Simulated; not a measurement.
# The H-GaN-H chair monolayer between two gates

Wanted: Fermi level and gate voltage of the H-GaN-H chair monolayer as it is charged.

Main program and level: unnamed code; plane-wave DFT, PBE-D3(BJ), built-in PAW, in the first sound run; inputs show where later runs differ.

**1. The starting structure**

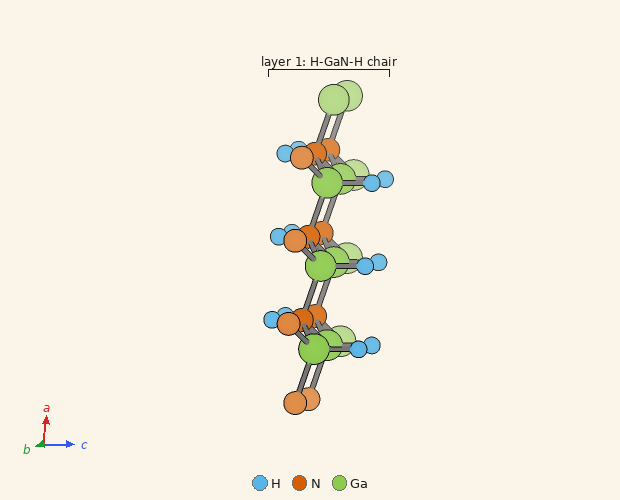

The cell as given, from the side, with the c axis across the page (hydrogen blue, nitrogen orange, gallium green). 3×2×1 cells are drawn. Some periodic images of atoms are drawn too.

The cell holds 4 atoms: 2 H, 1 N and 1 Ga. Its edges and angles: a = 3.184 Å, b = 3.184 Å, c = 37.393 Å, α = 90.0°, β = 90.0°, γ = 120.0°. Vacuum lies along c.

**2. Relaxing the slab**

The starting cell is a guess, so the in-plane lattice and the atoms are relaxed first, with the slab cut off from its images along the normal.

input.yaml reads:

```yaml
crystal:
  lattice:
    - [3.1845, 0.0, 0.0]
    - [-1.59225, 2.7578578984, 0.0]
    - [0.0, 0.0, 37.3933333353]
  atoms:
    - { symbol: H, position: [0.6666666667, 0.3333333333, 0.4573007666] }
    - { symbol: "N", position: [0.6666666667, 0.3333333333, 0.4845783562] }
    - { symbol: Ga, position: [0.3333333333, 0.6666666667, 0.501782849] }
    - { symbol: H, position: [0.3333333333, 0.6666666667, 0.5426992334] }
  periodic: [true, true, false]
kpoints:
  mp_grid: { grid: [12, 12, 1] }
hamiltonian:
  xc: pbe
  dispersion: d3bj
scf:
  occupations: { method: fermi_dirac, width: 0.05 }
  convergence: { dr2_threshold: 1.0e-09 }
relax:
  f_tol: 0.004
  max_steps: 90
  cell: {}
output:
  write_potential: true
  write_density: true
  volumetric_format: npy
```

Run with:

```bash
dft run input.yaml --threads 4 --pin off --max-ram 6144MiB --backend cpu --events-out ev --progress --plain --runs-dir out
```

Numbers of over 12 decimals in the logs are rounded to 6 here.

The log of the run:

```text
Warning: relax.cell: scf.convergence.dr2_threshold = 1e-9 eV is looser than the 2.2980047439e-10 eV advised for a relaxation that steers and ends on the stress (1e-10 eV for each atom of the cell: 4, times the square of relax.cell.stress_2d_tol = 0.05 N/m over 13.2 Å (the atoms' height at the walk's start and 5 Å past either face), 3.790e-2 GPa, over a crystal's default 0.05). What an SCF threshold leaves in a stress goes as its square root, and in the free energy as the threshold itself, and one threshold admits the most on a small cell: [figures from the program's tests cut] Set scf.convergence.dr2_threshold to 2.2980047439e-10 eV or tighter. [rest of the remark cut]
Engine: dft, x86_64-unknown-linux-gnu
Pseudopotentials: kind: paw
Pseudopotential: H, paw, valence charge 1, recommended cutoff 420 eV (normal), H.paw
Pseudopotential: N, paw, valence charge 5, recommended cutoff 420 eV (normal), N.paw
Pseudopotential: Ga, paw, valence charge 13, recommended cutoff 420 eV (normal), Ga.paw
Functional definition: PBE
  parameter kappa = 0.804
  parameter beta = 0.066725
  exchange = pbe_x(kappa = kappa, mu = beta*pi^2/3)
  correlation = pbe_c(beta = beta)
Crystal: 4 atoms, lattice volume = 328.403 Å³
Basis set: ecut = 420 eV, 6473 PW (Γ), exchange–correlation on 48×48×500 points (8 copies of the dense FFT grid, shifted against one another)
Bands: 14, of which v1, the nominal top of the filled ones, is band 10 counted from 1 (9 counted from 0)
Symmetry: 6 space group operations
Space group: P3m1 (ITA 156), of the structure as read, at distance tolerance 6.9e-5 Å
k-points: 19 of 144 (time reversal used)
Non-local potential: H, projectors of the file, l = 0: 2, l = 1: 1
Non-local potential: N, projectors of the file, l = 0: 2, l = 1: 2, l = 2: 1
Non-local potential: Ga, projectors of the file, l = 0: 2, l = 1: 2, l = 2: 3, l = 3: 1
PAW form: soft (Blöchl's): semilocal exchange-correlation on the pseudo side does not see the compensation charge
PAW one-centre angular grid: H, 110 points (default); XC on 64 Gauss nodes
PAW one-centre angular grid: N, 110 points (default); XC on 64 Gauss nodes
PAW one-centre angular grid: Ga, 590 points (default); XC on 64 Gauss nodes
Initial density: superposition of atomic densities (neutral atoms: chi_scale 0, normalization atom), corrected by the library's trained network
Initial wavefunctions: pseudopotential atomic-orbital guess
Functional: x = pbe(κ = 0.804, μ = 0.219515), c = pbe(β = 0.066725)
SCF iter   1: F=—  HF=-4199.852900 eV  |F-HF|=—  |Δ(HF+E_count)|=         —  Δρ=1.15e-3  dr2=7.62e-3  ethr=1.77e-3  ⟨swp⟩=8.8  Hψ=2033  notcnv=0
preconditioner: auto → Resta (q_TF=auto, 1.711 Å⁻¹)  ε∞=1.4  [insulator: Δε(μ)=3.081 eV  Ē_g=15.361 eV  σ=0.050 eV  W_gap=1.00  n_scr=20 (ndim 8)  ℏωp=9.2 eV  f_vac=0.840  D(μ)=0.00/eV (n_scr^D=0)  ε∞_Penn≈1.4  vacuum switching on, ρ_ref=1.7e-2 e/Å³]
SCF iter   2: F=—  HF=-4199.853999 eV  |F-HF|=—  |Δ(HF+E_count)|=   1.10e-3  Δρ=6.67e-4  dr2=2.07e-3  ethr=3.81e-5  ⟨swp⟩=3.2  Hψ=721  notcnv=0
SCF iter   3: F=—  HF=-4199.854296 eV  |F-HF|=—  |Δ(HF+E_count)|=   2.97e-4  Δρ=2.37e-4  dr2=7.62e-4  ethr=1.04e-5  ⟨swp⟩=2.5  Hψ=486  notcnv=0
SCF iter   4: F=—  HF=-4199.854228 eV  |F-HF|=—  |Δ(HF+E_count)|=   6.80e-5  Δρ=5.58e-5  dr2=8.67e-6  ethr=3.81e-6  ⟨swp⟩=2.6  Hψ=421  notcnv=0
SCF iter   5: F=—  HF=-4199.854238 eV  |F-HF|=—  |Δ(HF+E_count)|=   1.08e-5  Δρ=2.55e-5  dr2=1.70e-6  ethr=4.34e-8  ⟨swp⟩=3.0  Hψ=555  notcnv=0
SCF iter   6: F=—  HF=-4199.854200 eV  |F-HF|=—  |Δ(HF+E_count)|=   3.83e-5  Δρ=1.08e-5  dr2=2.33e-7  ethr=8.49e-9  ⟨swp⟩=2.7  Hψ=514  notcnv=0
SCF iter   7: F=—  HF=-4199.854200 eV  |F-HF|=—  |Δ(HF+E_count)|=   1.33e-7  Δρ=3.10e-6  dr2=3.16e-8  ethr=1.16e-9  ⟨swp⟩=2.4  Hψ=481  notcnv=0
SCF iter   8: F=—  HF=-4199.854200 eV  |F-HF|=—  |Δ(HF+E_count)|=   2.58e-8  Δρ=1.03e-6  dr2=2.24e-9  ethr=1.58e-10  ⟨swp⟩=2.3  Hψ=475  notcnv=0
SCF iter   9: F=-4199.854200 eV  HF=-4199.854200 eV  |F-HF|=1.64e-11  |Δ(HF+E_count)|=   3.18e-9  Δρ=2.71e-7  dr2=3.75e-10  ethr=5.00e-12  ⟨swp⟩=9.9  Hψ=1792  notcnv=0
SCF 1 converged in 9 iterations: F = -4199.854200 eV  dr2 = 3.75e-10
  greatest PAW one-centre occupation: 0.995 electrons in one spin orbital (limit 2), on the Ga atom at site 2 (counted from 0), in its partial waves of l = 2
relax step   1: F+E_penalty+E_count = -4199.85420022 eV  Δ(F+E_penalty+E_count) = +0.000e0 eV  max|allowed force component| = 9.652e-1 eV/Å  Δτ_max = 0.0000 Å  P = +2.195 N/m  Ω = 328.403 Å³  fix = [c, alpha, beta]  reactions: c +0.000 N/m  (9 SCF iters, accepted)
Crystal: 4 atoms, lattice volume = 326.888 Å³
Basis set: ecut = 420 eV, 6413 PW (Γ), exchange–correlation on 48×48×500 points (8 copies of the dense FFT grid, shifted against one another)
Initial density: handed on by an earlier stage of this run
Initial wavefunctions: those handed on with the density
iter 1 solved again at ethr=3.41e-4 eV; its pass at ethr=3.10e-3 eV (dr2=6.82e-2 eV) is discarded
SCF iter   1: F=—  HF=-4199.927332 eV  |F-HF|=—  |Δ(HF+E_count)|=         —  Δρ=3.93e-3  dr2=7.00e-2  ethr=3.41e-4  ⟨swp⟩=1.7  Hψ=2223  notcnv=0
preconditioner: auto → Resta (q_TF=auto, 1.713 Å⁻¹)  ε∞=1.4  [insulator: Δε(μ)=2.824 eV  Ē_g=15.011 eV  σ=0.050 eV  W_gap=1.00  n_scr=20 (ndim 8)  ℏωp=9.2 eV  f_vac=0.843  D(μ)=0.00/eV (n_scr^D=0)  ε∞_Penn≈1.4  vacuum switching on, ρ_ref=1.6e-2 e/Å³]
SCF iter   2: F=—  HF=-4199.913485 eV  |F-HF|=—  |Δ(HF+E_count)|=   1.38e-2  Δρ=1.73e-3  dr2=1.35e-2  ethr=3.41e-4  ⟨swp⟩=5.7  Hψ=848  notcnv=0
SCF iter   3: F=—  HF=-4199.910634 eV  |F-HF|=—  |Δ(HF+E_count)|=   2.85e-3  Δρ=1.00e-3  dr2=1.26e-3  ethr=6.75e-5  ⟨swp⟩=3.7  Hψ=618  notcnv=0  defer=1
SCF iter   4: F=—  HF=-4199.910572 eV  |F-HF|=—  |Δ(HF+E_count)|=   6.24e-5  Δρ=3.82e-4  dr2=3.50e-4  ethr=6.31e-6  ⟨swp⟩=2.6  Hψ=482  notcnv=0
SCF iter   5: F=—  HF=-4199.910504 eV  |F-HF|=—  |Δ(HF+E_count)|=   6.80e-5  Δρ=4.75e-5  dr2=5.15e-6  ethr=1.75e-6  ⟨swp⟩=2.1  Hψ=382  notcnv=0
SCF iter   6: F=—  HF=-4199.910477 eV  |F-HF|=—  |Δ(HF+E_count)|=   2.67e-5  Δρ=1.70e-5  dr2=6.27e-7  ethr=2.58e-8  ⟨swp⟩=2.8  Hψ=520  notcnv=0
SCF iter   7: F=—  HF=-4199.910438 eV  |F-HF|=—  |Δ(HF+E_count)|=   3.94e-5  Δρ=5.67e-6  dr2=9.08e-8  ethr=3.14e-9  ⟨swp⟩=2.5  Hψ=485  notcnv=0
SCF iter   8: F=—  HF=-4199.910438 eV  |F-HF|=—  |Δ(HF+E_count)|=   2.57e-8  Δρ=1.84e-6  dr2=9.92e-9  ethr=4.54e-10  ⟨swp⟩=2.6  Hψ=518  notcnv=0
SCF iter   9: F=-4199.910438 eV  HF=-4199.910438 eV  |F-HF|=2.95e-10  |Δ(HF+E_count)|=   2.18e-9  Δρ=5.78e-7  dr2=7.59e-10  ethr=5.00e-12  ⟨swp⟩=8.5  Hψ=2019  notcnv=0
[...]
SCF iter   3: F=—  HF=-4199.913797 eV  |F-HF|=—  |Δ(HF+E_count)|=   5.97e-5  Δρ=1.04e-4  dr2=2.60e-5  ethr=1.36e-6  ⟨swp⟩=3.1  Hψ=473  notcnv=0
SCF iter   4: F=—  HF=-4199.913767 eV  |F-HF|=—  |Δ(HF+E_count)|=   3.00e-5  Δρ=2.84e-5  dr2=6.07e-6  ethr=1.30e-7  ⟨swp⟩=3.2  Hψ=469  notcnv=0
SCF iter   5: F=—  HF=-4199.913765 eV  |F-HF|=—  |Δ(HF+E_count)|=   1.34e-6  Δρ=8.01e-6  dr2=1.18e-7  ethr=3.03e-8  ⟨swp⟩=2.9  Hψ=461  notcnv=0
SCF iter   6: F=—  HF=-4199.913727 eV  |F-HF|=—  |Δ(HF+E_count)|=   3.81e-5  Δρ=1.87e-6  dr2=7.88e-9  ethr=5.92e-10  ⟨swp⟩=2.3  Hψ=482  notcnv=0
SCF iter   7: F=-4199.913727 eV  HF=-4199.913727 eV  |F-HF|=2.01e-10  |Δ(HF+E_count)|=   1.20e-8  Δρ=4.50e-7  dr2=3.95e-10  ethr=5.00e-12  ⟨swp⟩=9.9  Hψ=1789  notcnv=0
SCF 3 converged in 7 iterations: F = -4199.913727 eV  dr2 = 3.95e-10
relax step   3: F+E_penalty+E_count = -4199.91372730 eV  Δ(F+E_penalty+E_count) = -3.290e-3 eV  max|allowed force component| = 3.663e-2 eV/Å  Δτ_max = 0.0017 Å  P = +0.472 N/m  Ω = 330.265 Å³  energy of the carried Pulay correction = -5.959e-4 eV  fix = [c, alpha, beta]  reactions: c +0.000 N/m  (7 SCF iters, accepted)
[...]
relax step   4: F+E_penalty+E_count = -4199.91392230 eV  Δ(F+E_penalty+E_count) = -1.950e-4 eV  max|allowed force component| = 6.075e-3 eV/Å  Δτ_max = 0.0017 Å  P = +0.016 N/m  Ω = 332.907 Å³  energy of the carried Pulay correction = -1.436e-3 eV  fix = [c, alpha, beta]  reactions: c +0.000 N/m  (7 SCF iters, accepted)
[...]
relax step   5: F+E_penalty+E_count = -4199.91389649 eV  Δ(F+E_penalty+E_count) = +2.580e-5 eV  max|allowed force component| = 2.994e-3 eV/Å  Δτ_max = 0.0001 Å  P = +0.000 N/m  Ω = 332.993 Å³  energy of the carried Pulay correction = -1.463e-3 eV  fix = [c, alpha, beta]  reactions: c +0.000 N/m  (5 SCF iters, accepted)
Initial wavefunctions: pseudopotential atomic-orbital guess (no wavefunctions were taken with the density)
iter 1 solved again at ethr=2.63e-7 eV; its pass at ethr=3.10e-3 eV (dr2=5.27e-5 eV) is discarded
SCF iter   1: F=—  HF=-4199.912399 eV  |F-HF|=—  |Δ(HF+E_count)|=         —  Δρ=9.98e-5  dr2=1.05e-6  ethr=2.63e-7  ⟨swp⟩=4.6  Hψ=3057  notcnv=0
preconditioner: auto → Resta (q_TF=auto, 1.707 Å⁻¹)  ε∞=1.4  [insulator: Δε(μ)=2.956 eV  Ē_g=15.043 eV  σ=0.050 eV  W_gap=1.00  n_scr=20 (ndim 8)  ℏωp=9.1 eV  f_vac=0.846  D(μ)=0.00/eV (n_scr^D=0)  ε∞_Penn≈1.4  vacuum switching on, ρ_ref=1.6e-2 e/Å³]
SCF iter   2: F=—  HF=-4199.914295 eV  |F-HF|=—  |Δ(HF+E_count)|=   1.90e-3  Δρ=5.00e-5  dr2=3.10e-7  ethr=5.24e-9  ⟨swp⟩=2.7  Hψ=553  notcnv=0
SCF iter   3: F=—  HF=-4199.915374 eV  |F-HF|=—  |Δ(HF+E_count)|=   1.08e-3  Δρ=1.13e-5  dr2=1.50e-7  ethr=1.55e-9  ⟨swp⟩=3.0  Hψ=595  notcnv=0
SCF iter   4: F=—  HF=-4199.915492 eV  |F-HF|=—  |Δ(HF+E_count)|=   1.18e-4  Δρ=1.30e-6  dr2=3.27e-9  ethr=7.49e-10  ⟨swp⟩=2.8  Hψ=513  notcnv=0
iter 5 met the thresholds in force, and the SCF goes on: an eigenvalue changes by 6.04 meV, over its tolerance of 1.02 meV (output.eigenvalues, Limitations)
SCF iter   5: F=-4199.915496 eV  HF=-4199.915496 eV  |F-HF|=3.82e-7  |Δ(HF+E_count)|=   3.69e-6  Δρ=3.62e-7  dr2=1.59e-10  ethr=5.00e-12  ⟨swp⟩=16.8  Hψ=2453  notcnv=0
iter 6 met the thresholds in force, and the SCF goes on: an eigenvalue changes by 5.77 meV, over its tolerance of 1.03 meV (output.eigenvalues, Limitations)
SCF iter   6: F=-4199.915496 eV  HF=-4199.915496 eV  |F-HF|=7.74e-8  |Δ(HF+E_count)|=   3.05e-7  Δρ=1.38e-7  dr2=2.75e-11  ethr=1.00e-12  ⟨swp⟩=7.9  Hψ=1858  notcnv=0
Mixer restart at iter 6: flushing history
SCF iter   7: F=-4199.915496 eV  HF=-4199.915496 eV  |F-HF|=1.00e-11  |Δ(HF+E_count)|=   7.75e-8  Δρ=8.03e-8  dr2=2.40e-11  ethr=1.00e-12  ⟨swp⟩=6.7  Hψ=1689  notcnv=0
SCF 6 converged in 7 iterations: F = -4199.915496 eV  dr2 = 2.40e-11
relax step   6: F+E_penalty+E_count = -4199.91549626 eV  Δ(F+E_penalty+E_count) = -1.600e-3 eV  max|allowed force component| = 2.523e-3 eV/Å  Δτ_max = 0.0000 Å  P = +0.029 N/m  Ω = 332.993 Å³  fix = [c, alpha, beta]  reactions: c +0.000 N/m  stress off target by 2.87e-2 N/m on what of the cell is left free  SCF on the basis re-selected at this cell (its energy is not comparable with the rows above)  (7 SCF iters)
basis re-selected at this cell: Δ(F+E_penalty+E_count) = -1.600e-3 eV, ΔP = +0.028 N/m vs the last step (what re-selecting the basis moved, of the pressure what is left beyond the Pulay correction that the steps carried, after the strain that the cell walked since its last selection, with what the two solves' SCF thresholds leave and, on support functions, any second-order correction that the steps lacked; it is no m [...]
WARN: The output density's exchange-correlation potential varies sharply where the density is thin. Do not read a vacuum level from v_tot or v_xc, or from such a field of the output density. On a cell that repeats whose density bears no net charge and no dipole along the vacuum's axis use v_es (v_loc + v_h of the components); under efield.dipole_correction with no amplitude use v_es + v_field, which holds any externa [...]
SCF converged after 7 iterations
an eigenvalue changed by more than its tolerance at an iteration that met the thresholds in force, so the SCF went on 2 times, its first undamped step at iteration 6: the last check found none over its tolerance
Free energy (F): -4199.915496 eV
Harris-Foulkes:  -4199.915496 eV  (|F-HF|=1.00e-11)
Internal energy: -4199.915496 eV  (E = F + TS)
E sigma→0 (E₀):  -4199.915496 eV
Fermi energy:    -4.269211 eV
--- Per-component energies (eV) ---
  E_band       = -292.142731
  E_kinetic    = 273.726015
  E_local      = -36757.424257  (includes V_loc(G=0)·N_el)
  E_nonlocal   = 475.677128
  E_hartree    = 18153.843486
  E_xc         = -146.183908
  E_vxc        = -156.340177  (∫ρ·V_xc dr)
  E_paw        = -2119.557796  (= ΣΔE_a)
  E_vpaw       = -435.465469  (= ΣTr[D̂ρ^β])
  E_aug_tail   = -0.002514  (compensation charges beyond the density's cutoff)
  E_ewald      = 15920.298711
  E_disp       = -0.292361  (pairwise vdW)
  E_smearing   = -0.000000  (= −TS)
  E_closure    = -0.000000  (closes the sum)
  Σ components = -4199.915496   (vs F -4199.915496, Δ=0.00e0)
--- Forces (eV/Å), atoms counted from 1 ---
  atom   1  H     -0.00000000    -0.00000000    -0.00252269
  atom   2  N     -0.00000000     0.00000000     0.00240536
  atom   3  Ga    -0.00000000    -0.00000000     0.00063275
  atom   4  H      0.00000000    -0.00000000    -0.00051437
  max |Σ_I F_I| component: 1.04e-6 eV/Å
--- 2D stress c σ (N/m, compression-positive) ---
        0.028703      -0.000000      -0.000000
       -0.000000       0.028703      -0.000000
       -0.000000      -0.000000       0.000000
  P = ½ c Tr σ = 0.0287 N/m
--- Band table (eV; the first three rows and the last of 19) ---
  k-point 0: bands = [... 6 lower, -12.4549, -7.5198, -5.7820, -5.7820, -2.8073 (-2.8073°), -1.5704, -1.2250, -0.6772]
  k-point 1: bands = [... 6 lower, -12.3953, -7.5031, -6.2047, -5.8750, -2.5837 (-2.5837°), -1.4105, -1.0236, -0.4989]
  k-point 2: bands = [... 6 lower, -12.2262, -7.6634, -6.9014, -6.1194, -2.1194 (-2.1194°), -0.9823, -0.5242, 0.0057]
  k-point 18: bands = [... 6 lower, -10.8090, -10.3017, -9.0219, -6.3437, 0.7349, 1.6224, 2.8049, 2.9880]
  ° read free of the cell's end (the report's vacuum.weakly_bound_levels)
--- Relaxed structure (5 steps of the walk, 5 accepted, 1 SCFs on fresh bases) ---
  F+E_penalty+E_count = -4199.91549626 eV   max|allowed force component| = 2.523e-3 eV/Å   (the final SCF, on the basis selected at the relaxed cell)
  cell:  # Å, volume = 332.9933 Å³
    - [3.206678, 1.6414989337091502e-18, 0]
    - [-1.603339, 2.777065, 0]
    - [0, 0, 37.3933333353]
  atoms:
    - { symbol: H, position: [0.666667, 0.333333, 0.456057] }
    - { symbol: N, position: [0.666667, 0.333333, 0.483446] }
    - { symbol: Ga, position: [0.333333, 0.666667, 0.502734] }
    - { symbol: H, position: [0.333333, 0.666667, 0.544123] }
```

The job ended after 6.2 s (4 threads of AMD EPYC 9R45 (Zen 5), shared host; peak memory 0.66 GiB; 20 s of CPU time).

Step by step:

| step | energy less that of the first step (eV) | largest force component (eV/Å) | volume (Å³) |
| --- | --- | --- | --- |
| 1 | 0.0000 | 0.9652 | 328.40 |
| 2 | -0.0562 | 0.1325 | 326.89 |
| 3 | -0.0595 | 0.0366 | 330.26 |
| 4 | -0.0597 | 0.0061 | 332.91 |
| 5 | -0.0597 | 0.0030 | 332.99 |
| 6* | -0.0613 | 0.0025 | 332.99 |

Relaxation steps marked * repeat the geometry before them on a plane-wave basis chosen anew for their cell, so energy and pressure can jump there.

Forces are held to the 6 operations that the run works with; a distortion that breaks them can't arise in this run.

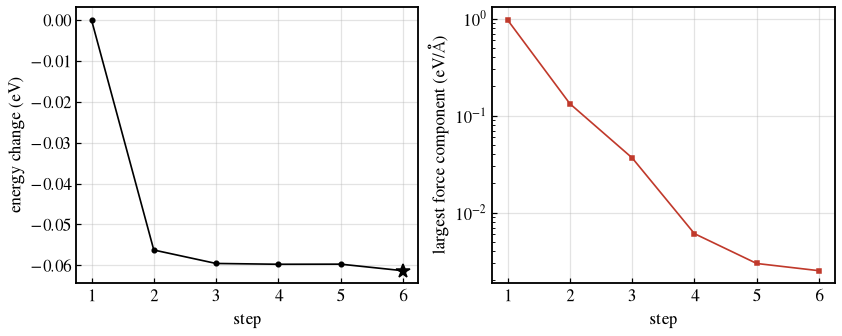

Energy and largest force along the relaxation. Stars mark steps on a basis chosen anew.

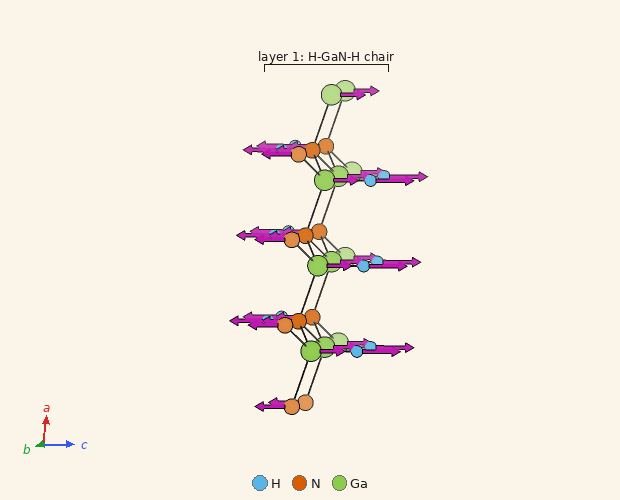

Displacements in the relaxation, exaggerated, measured against the changing cell; the longest in the cell stands for 0.05 Å. 3×2×1 cells are drawn. Some periodic images of atoms are drawn too.

| cell as run | before | after | change |
| --- | --- | --- | --- |
| a (Å) | 3.184 | 3.207 | +0.7 % |
| b (Å) | 3.184 | 3.207 | +0.7 % |

The atoms that moved most (Å, along periodic axes as changes of fractional coordinates times the final cell, across vacuum about the mean position):

| atom | dx | dy | dz | length |
| --- | --- | --- | --- | --- |
| H4 | 0.000 | 0.000 | 0.053 | 0.053 |
| H1 | 0.000 | 0.000 | -0.047 | 0.047 |
| N2 | 0.000 | 0.000 | -0.042 | 0.042 |
| Ga3 | 0.000 | 0.000 | 0.036 | 0.036 |

Final coordinates:

```xyz
4
Lattice="3.2067 0.0000 0.0000 -1.6033 2.7771 0.0000 0.0000 0.0000 37.3933" Properties=species:S:1:pos:R:3
H     1.6033    0.9257   17.0535
N     1.6033    0.9257   18.0777
Ga    0.0000    1.8514   18.7989
H     0.0000    1.8514   20.3466
```

Numbers from this step:

* gap on the k-mesh: 2.975 eV

The lattice constant a goes from 3.184 to 3.207 Å.

(Continued in part 2 of 4.)

[Logs are printed without paths, hosts, clocks, repeated set-up lines and the standing remarks that a program may print on its own settings, such as how far it seeks lower states.]

[Hosts, paths, dates, database ids (printed as entryN), source tags and the programs' standing remarks are cut or masked in the printed files.]

[Maps of the electrostatic potential energy from the program leave out the sawtooth potential of an applied field or a dipole correction, so their vacuum need not be flat; planar profiles and work functions include it.]
